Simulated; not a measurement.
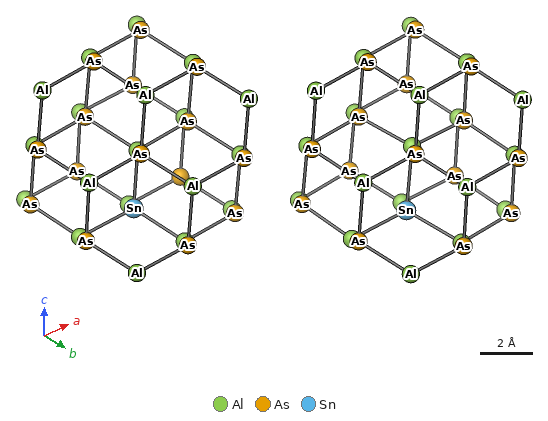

Two geometries of a defect cell of composition Al₃₂As₃₁Sn, drawn at one scale. One is the start of a relaxation, the other its converged end. Style: ball-and-stick. Shown: the atoms within 5.8 Å of the atom that moves most (axes of the cell of the calculation (origin shifted)), from a free direction.

Method: DFT, PBEsol, PAW, plane waves. Settings: plane-wave cutoff 420 eV; k-point mesh 1 × 1 × 1; mesh shifted by (0.25, 0.25, 0.25); collinear spin; atoms relaxed in a fixed cell; force threshold 0.03 eV/Å; at most 80 steps.

Question: Which one is relaxed?

Answer: The right one is the relaxed one. An Al atom moves most: 0.16 Å roughly along [1 −1 2]. Largest moves by element: Al 0.16 Å, As 0.10 Å, Sn 0.09 Å. The lattice vectors keep their values. Among the contacts that change: Al–Sn 2.443 → 2.677 Å, Al–Sn 2.442 → 2.578 Å, Al–Sn 2.475 → 2.590 Å, Al–As 2.379 → 2.448 Å. Bond angles that change, for instance: As–Al–Sn 110.1° → 104.5°, As–Al–As 108.1° → 113.7°, Al–As–Al 110.5° → 105.6°. After 4 geometry steps the energy has fallen by 0.768 eV per cell of the calculation. Largest force component: 1.2 eV/Å at the start, 0.0046 eV/Å at the end. Cost: 10 s on 1 × NVIDIA GB300 Max-Q with 8 threads of Arm Neoverse-V2, peak memory 2.2 GiB.
